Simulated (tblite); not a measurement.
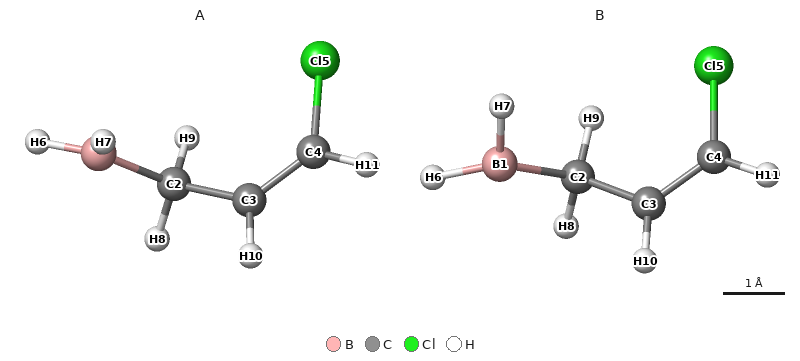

Two geometries of C₃H₆BCl, drawn at one scale. One is the start of a relaxation, the other its converged end. The picture is a ball-and-stick view, seen from a free direction.

Theory: GFN2-xTB geometry optimisation, gas phase in tblite. 

Q: Which one is relaxed?

A: Structure A is the relaxed one. Over 61 geometry steps the energy falls by 56.7 kJ/mol. H7 moves most after the best rigid fit: 0.67 Å. Largest moves by element: H 0.67 Å, B 0.20 Å, Cl 0.17 Å, C 0.13 Å. Near-neighbour distances that change, for instance: B1–H6 1.211 → 1.169 Å, C4–Cl5 1.763 → 1.729 Å, C4–H11 1.108 → 1.078 Å, B1–H7 1.195 → 1.168 Å. Bond angles that change, for instance: C2–C3–C4 117.4° → 125.8°, Cl5–C4–H11 121.2° → 112.9°, H6–B1–H7 113.4° → 120.2°. Cost: 0.2 s on 1 thread of Arm Neoverse V2, with other jobs on the host.
